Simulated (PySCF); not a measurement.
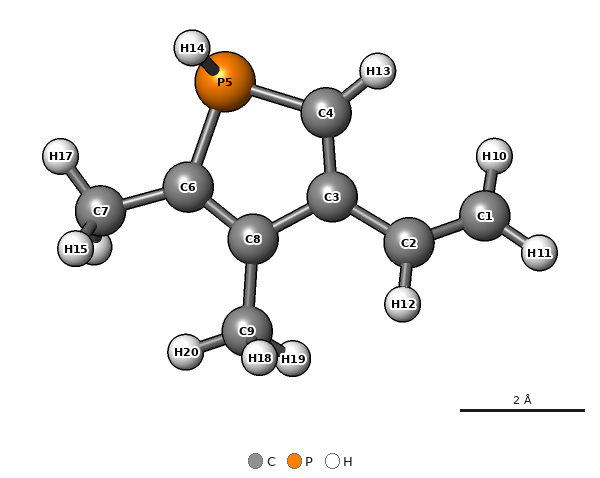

Figure 1. The structure (ball-and-stick view, seen at a tilt; atoms are numbered from 1 in the order of the input). Bond lengths as drawn: C–C 1.34 to 1.50 Å, C–H 1.09 to 1.10 Å, C–P 1.79 to 1.81 Å and H–P 1.43 Å.

## Run report: C$_{8}$H$_{11}$P, excited-state calculation

The run: excited-state calculation of C$_{8}$H$_{11}$P, SMILES C=Cc1c[pH]c(C)c1C. Method and program: TDDFT wB97X-D/def2-SVPD, vertical, gas phase, core orbitals frozen in the response (PySCF 2.14.0).

The geometry comes from this level: PBE0-D3(BJ)/def2-SVP.

Input file:
```
{"job": {"kind": "uv", "xc": "wB97X-D", "basis": "def2-SVPD", "ip": true}, "charge": 0, "multiplicity": 1}
C      3.221201    -0.931418     0.322062
C      1.927780    -0.864754     0.660071
C      0.961900     0.109797     0.142012
C      1.281139     1.365952    -0.285842
P     -0.140793     2.144163    -1.050856
C     -1.225099     0.812854    -0.472526
C     -2.704759     0.806955    -0.697372
C     -0.474353    -0.200367     0.047113
C     -1.020071    -1.524635     0.480729
H      3.648906    -0.257125    -0.425754
H      3.889048    -1.668710     0.774486
H      1.539555    -1.595281     1.379115
H      2.289145     1.783205    -0.266742
H     -0.450177     3.173851    -0.108605
H     -3.252396     0.628945     0.242206
H     -3.011351     0.020803    -1.408300
H     -3.057099     1.765137    -1.105671
H     -0.930551    -1.658682     1.572309
H     -0.472075    -2.357151     0.011177
H     -2.081603    -1.630368     0.220823
```

The first line tells a small driver script what to run in PySCF; the rest is the geometry in Å.

Run on 1 CPU thread, shared host.

Command:
```bash
OMP_NUM_THREADS=1 python <driver script> task.json out
```

The program's output:
```
coarse grid: 17136 points
cycle   1  E = -652.2266776790  dE =  1.421e+00  |g| = 2.947e-01  |ddm| = 1.040e+01
cycle   2  E = -652.2501414795  dE = -2.346e-02  |g| = 1.646e-01  |ddm| = 2.128e+00
cycle   3  E = -652.2574590243  dE = -7.318e-03  |g| = 4.404e-02  |ddm| = 7.685e-01
cycle   4  E = -652.2581007821  dE = -6.418e-04  |g| = 1.476e-02  |ddm| = 2.786e-01
cycle   5  E = -652.2581661724  dE = -6.539e-05  |g| = 4.136e-03  |ddm| = 7.567e-02
cycle   6  E = -652.2581736921  dE = -7.520e-06  |g| = 2.012e-03  |ddm| = 2.756e-02
final grid: 160688 points
cycle   7  E = -652.3492908084  dE = -1.196e-04  |g| = 4.671e-03  |ddm| = 3.104e-01
cycle   8  E = -652.3492918590  dE = -1.051e-06  |g| = 4.778e-03  |ddm| = 4.313e-02
cycle   9  E = -652.3492976748  dE = -5.816e-06  |g| = 8.226e-04  |ddm| = 1.552e-02
cycle  10  E = -652.3492978752  dE = -2.004e-07  |g| = 3.445e-04  |ddm| = 5.428e-03
cycle  11  E = -652.3492979109  dE = -3.573e-08  |g| = 8.411e-05  |ddm| = 1.641e-03
cycle  12  E = -652.3492979140  dE = -3.120e-09  |g| = 3.867e-05  |ddm| = 6.353e-04
cycle  13  E = -652.3492979150  dE = -9.950e-10  |g| = 1.708e-05  |ddm| = 3.135e-04
```

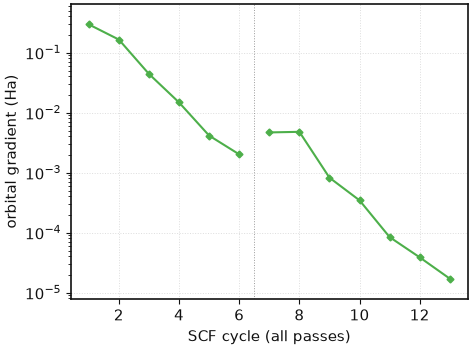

Figure 2. Convergence of the self-consistent field: orbital gradient against the SCF cycle. The dotted line marks the change from a coarse to the final integration grid. The first 6 cycles use a coarse grid, the final grid takes over at cycle 7, and the field converges after 13 cycles in all.

```
converged SCF energy = -652.3492979150

Static polarisability (au): isotropic 123.252, principal 81.297 127.002 161.456

Singlet excitations
state   eV       nm        f      main configurations
  1   4.2965    288.6   0.02314   H->L 0.94
  2   4.8606    255.1   0.19561   H-1->L 0.90
  3   5.6813    218.2   0.27173   H->L+1 0.89
  4   6.0223    205.9   0.17079   H-2->L 0.56, H->L+3 0.12, H-1->L+1 0.11
  5   6.1947    200.1   0.01121   H->L+2 0.62, H->L+6 0.10
  6   6.2407    198.7   0.01064   H->L+3 0.67, H-2->L 0.16
  7   6.4111    193.4   0.07604   H-1->L+1 0.61, H-1->L+3 0.10, H-2->L 0.09
  8   6.6079    187.6   0.03248   H-1->L+3 0.24, H-1->L+2 0.18, H-1->L+1 0.13
  9   6.7016    185.0   0.00057   H-3->L 0.48, H-4->L 0.20, H-1->L+3 0.11
 10   6.7993    182.3   0.06017   H-1->L+2 0.37, H-1->L+3 0.25, H-1->L+4 0.11

Triplet excitations (Tamm-Dancoff, eV): 2.7400 3.6148 4.3596 4.8858
Vertical ionisation energy (delta-SCF) = 7.8639 eV
```

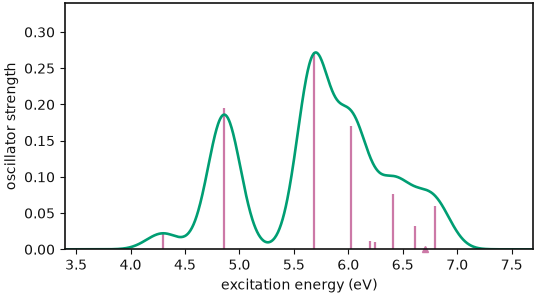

Figure 3. Computed excitations as sticks (degenerate states added up, dark ones marked on the axis), with a Gaussian envelope of 0.35 eV full width at half maximum, scaled to the tallest. Of the 10 states the lowest lies at 4.30 eV (f = 0.023); the strongest line is at 5.68 eV, or 218 nm (f = 0.272).

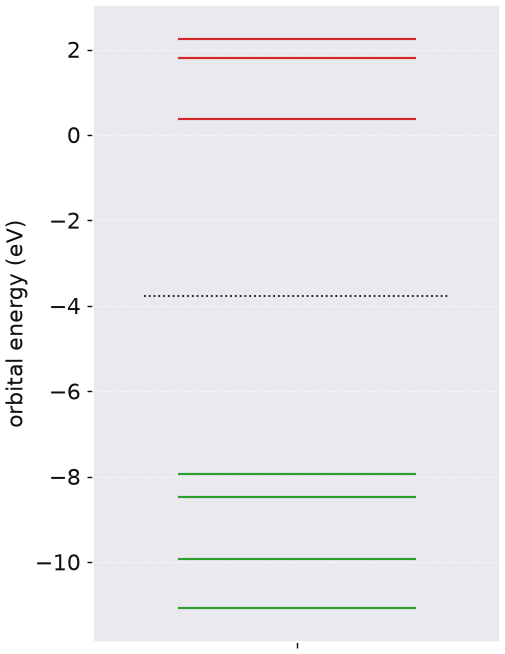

Figure 4. Orbital energies near the frontier; the dotted line parts filled from empty levels, and levels within 0.02 eV of each other stand side by side. Highest filled −7.93 eV, lowest empty 0.37 eV, 8.30 eV apart.

Results in brief:

```json
{"quantity": "outcome", "value": "converged"}
{"quantity": "total energy", "value": "−652.349298 hartree"}
{"quantity": "HOMO", "value": "−7.93 eV"}
{"quantity": "LUMO", "value": "0.37 eV"}
{"quantity": "dipole moment", "value": "1.28 D"}
{"quantity": "mean polarisability", "value": "123.25 a.u."}
{"quantity": "vertical ionisation energy", "value": "7.86 eV"}
{"quantity": "lowest singlet excitation", "value": "4.30 eV"}
{"quantity": "wall time", "value": "5 min"}
{"quantity": "peak memory", "value": "1.3 GiB"}
```

Hardware: one thread of Arm Neoverse V1. The machine was shared with other jobs.
